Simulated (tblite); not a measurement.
**CH6BNOS (SMILES OBNCS) at IPEA1-xTB**

Aim: the solvation energy at fixed shape (ALPB, dmf) of CH6BNOS at IPEA1-xTB, from 2 runs. Input form: a Python script.

Program for the calculation: tblite 0.8.0.

3 further runs of the same task are left out: 3 set aside as unsound or not needed.

## (1) Starting point

CH6BNOS has 11 atoms, charge 0, and is taken as a singlet. SMILES: `OBNCS`. The shape is that of a GFN2-xTB optimisation. This is one conformer, not always the lowest.

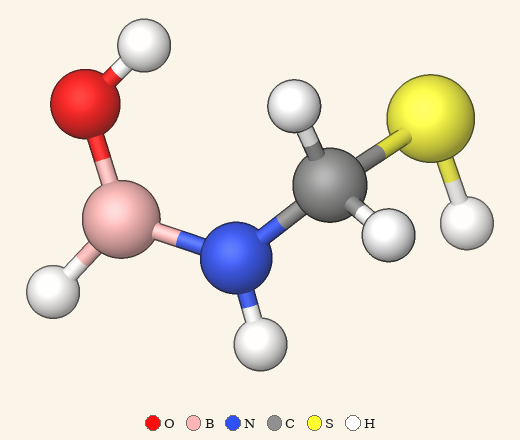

The structure, seen from a chosen angle (oxygen red, boron pink, nitrogen blue, carbon grey, sulfur yellow, hydrogen white).

## (2) A calculation of the kind “dissociation” at IPEA1-xTB

File xtb_job.py:

```python
import json
import numpy as np
from tblite.interface import Calculator
from tblite.interface import symbols_to_numbers

geometry = """
O     -1.126150     1.413520     1.179970
B     -0.435620     0.300680     1.457900
N      0.410260    -0.355880     0.524910
C      0.668460     0.028680    -0.811900
S     -0.579960    -0.609890    -2.049710
H     -1.083700     1.728400     0.276280
H     -0.523350    -0.140530     2.537060
H      0.795700    -1.253900     0.769330
H      0.609640     1.111310    -0.932990
H      1.642170    -0.322570    -1.156360
H     -0.377460    -1.899800    -1.794480
"""
lines = [l.split() for l in geometry.strip().splitlines()]
symbols = [l[0] for l in lines]
numbers = np.array(symbols_to_numbers(symbols))
positions = np.array([l[1:4] for l in lines], float) / 0.52917721

def run(atoms, charge, uhf):
    calc = Calculator("IPEA1-xTB", numbers[atoms], positions[atoms], charge=charge, uhf=uhf)
    calc.set("verbosity", 0)
    calc.add("spin-polarization", 1.0)
    return calc.singlepoint()

sp = run(list(range(len(numbers))), 0, 0)
a, b = [1, 2, 3, 4, 6, 7, 8, 9, 10], [0, 5]  # atoms on either side of the bond
channels = [[0, 1, 0, 1], [1, 0, -1, 0], [-1, 0, 1, 0]]  # charge and unpaired electrons of a, then of b
print(f"whole molecule: E = {sp.get('energy'):.8f} Eh")
print("fragment a:", " ".join(symbols[i] for i in a), "  fragment b:", " ".join(symbols[i] for i in b))
de = []
for qa, na, qb, nb in channels:
    ea, eb = run(a, qa, na).get("energy"), run(b, qb, nb).get("energy")
    de.append(float(ea + eb - sp.get("energy")))
    print(f"a({qa:+d}, {na}) + b({qb:+d}, {nb}): E(a) = {ea:.6f}, E(b) = {eb:.6f} Eh, snapping energy {de[-1] * 627.5095:.3f} kcal/mol")
out = {k: np.asarray(sp.get(k)).tolist() for k in ("energy", "gradient", "charges", "dipole", "orbital-energies", "orbital-occupations")}
out.update(symbols=symbols, positions=(positions * 0.529177210903).tolist(), snap=de)
json.dump(out, open("results.json", "w"))
```

Run with:

```console
$ python xtb_job.py
```

Log:

```text
whole molecule: E = -19.79191302 Eh
fragment a: B N C S H H H H H   fragment b: O H
a(+0, 1) + b(+0, 1): E(a) = -14.295483, E(b) = -5.094692 Eh, snapping energy 252.095 kcal/mol
a(+1, 0) + b(-1, 0): E(a) = -13.822444, E(b) = -5.331240 Eh, snapping energy 400.494 kcal/mol
a(-1, 0) + b(+1, 0): E(a) = -14.525767, E(b) = -4.332977 Eh, snapping energy 585.573 kcal/mol
```

Run time: 0.4 s. Hardware: 1 thread of Intel Xeon at 2.50GHz (Skylake/Cascade Lake), shared host.

## (3) A calculation of the kind “dissociation” at IPEA1-xTB (ALPB dmf)

File job.py:

```python
# IPEA1-xTB bond snapping energies
import json
import numpy as np
from tblite.interface import Calculator
from tblite.interface import symbols_to_numbers

geometry = """
O     -1.126150     1.413520     1.179970
B     -0.435620     0.300680     1.457900
N      0.410260    -0.355880     0.524910
C      0.668460     0.028680    -0.811900
S     -0.579960    -0.609890    -2.049710
H     -1.083700     1.728400     0.276280
H     -0.523350    -0.140530     2.537060
H      0.795700    -1.253900     0.769330
H      0.609640     1.111310    -0.932990
H      1.642170    -0.322570    -1.156360
H     -0.377460    -1.899800    -1.794480
"""
lines = [l.split() for l in geometry.strip().splitlines()]
symbols = [l[0] for l in lines]
numbers = np.array(symbols_to_numbers(symbols))
positions = np.array([l[1:4] for l in lines], float) / 0.52917721

def run(atoms, charge, uhf):
    tb = Calculator("IPEA1-xTB", numbers[atoms], positions[atoms], charge=charge, uhf=uhf)
    tb.set("verbosity", 0)
    tb.add("spin-polarization", 1.0)
    tb.add("alpb-solvation", "dmf")
    return tb.singlepoint()

sp = run(list(range(len(numbers))), 0, 0)
a, b = [0, 1, 2, 3, 4, 5, 6, 7, 8, 10], [9]  # atoms on either side of the bond
channels = [[0, 1, 0, 1], [1, 0, -1, 0]]  # charge and unpaired electrons of a, then of b
print(f"whole molecule: E = {sp.get('energy'):.8f} Eh")
print("fragment a:", " ".join(symbols[i] for i in a), "  fragment b:", " ".join(symbols[i] for i in b))
de = []
for qa, na, qb, nb in channels:
    ea, eb = run(a, qa, na).get("energy"), run(b, qb, nb).get("energy")
    de.append(float(ea + eb - sp.get("energy")))
    print(f"a({qa:+d}, {na}) + b({qb:+d}, {nb}): E(a) = {ea:.6f}, E(b) = {eb:.6f} Eh, snapping energy {de[-1] * 2625.4996:.3f} kJ/mol")
out = {k: np.asarray(sp.get(k)).tolist() for k in ("energy", "gradient", "charges", "dipole", "orbital-energies", "orbital-occupations")}
out.update(symbols=symbols, positions=(positions * 0.529177210903).tolist(), snap=de)
json.dump(out, open("results.json", "w"))
```

Run with:

```console
$ python job.py
```

Log:

```text
whole molecule: E = -19.80751655 Eh
fragment a: O B N C S H H H H H   fragment b: H
a(+0, 1) + b(+0, 1): E(a) = -19.135633, E(b) = -0.418554 Eh, snapping energy 665.115 kJ/mol
a(+1, 0) + b(-1, 0): E(a) = -18.742696, E(b) = -0.778497 Eh, snapping energy 751.741 kJ/mol
```

It took 0.38 s on 1 thread of Intel Xeon at 2.50GHz (Skylake/Cascade Lake), shared host.

## (4) What came out

Level: IPEA1-xTB.

```
                                        quantity         value
                         gas phase: total energy  -19.79191 Eh
                        gas phase: dipole moment        3.25 D
                          gas phase: HOMO energy     -11.15 eV
                          gas phase: LUMO energy      -6.44 eV
                        gas phase: HOMO–LUMO gap       4.71 eV
             gas phase: largest force on an atom    1.214 eV/Å
                         ALPB, dmf: total energy  -19.80752 Eh
                        ALPB, dmf: dipole moment        3.51 D
                          ALPB, dmf: HOMO energy     -10.86 eV
                          ALPB, dmf: LUMO energy      -6.27 eV
                        ALPB, dmf: HOMO–LUMO gap       4.60 eV
             ALPB, dmf: largest force on an atom    1.269 eV/Å
energy change from gas to solvent at fixed shape     -0.425 eV
```

**Reading.** The solvent model (ALPB, dmf) lowers the energy by 0.42 eV (−41.0 kJ/mol) at the same shape. The largest force (ALPB, dmf) is 1.27 eV/Å: the shape isn't a stationary point for this species at this level. The largest force (gas phase) is 1.21 eV/Å: the shape isn't a stationary point for this species at this level. Mulliken charges (gas phase) run from -0.29 on O1 to +0.25 on H6.
